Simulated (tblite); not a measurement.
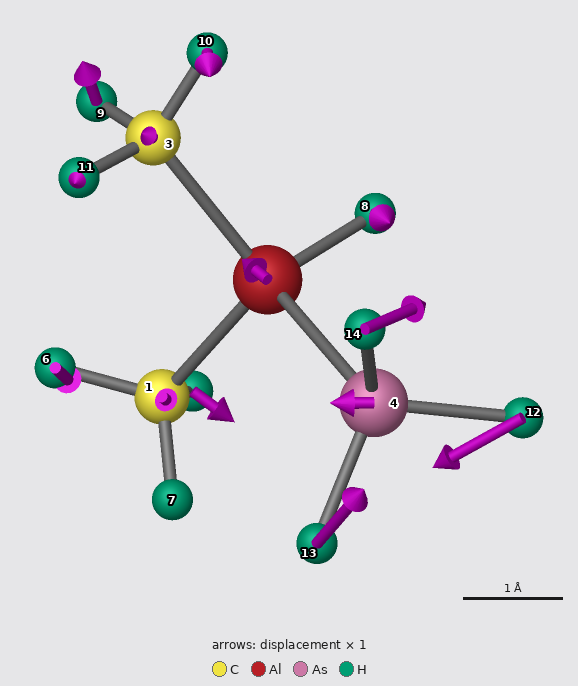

A relaxation of C2H10AlAs. The starting structure is drawn; purple arrows show the displacements, at their true length. The two geometries are superimposed by the best rigid fit.

The picture is a ball-and-stick view, seen from a free direction.

Level of theory: tblite, GFN2-xTB geometry optimisation, gas phase. 

**What happened in the run?**

The energy falls by 1.557 eV in 161 geometry steps. The largest move after the best rigid fit is that of an H atom, 1.25 Å. Largest moves by element: H 1.25 Å, As 0.45 Å, Al 0.45 Å, C 0.30 Å. Some distances before and after: Al–As 2.435 → 2.739 Å, As–H 1.566 → 1.488 Å, As–H 1.560 → 1.510 Å, C–H 1.129 → 1.096 Å. Bond angles that change, for instance: Al–As–H 114.1° → 174.1°, As–Al–H 110.1° → 85.6°, C–Al–C 108.8° → 128.4°.

Timing: the GFN2-xTB geometry optimisation behind this (14 atoms in its input) took 0.96 s on one thread of Intel Xeon Platinum 8488C, with a peak memory of 0.18 GiB. The host was shared with other jobs.
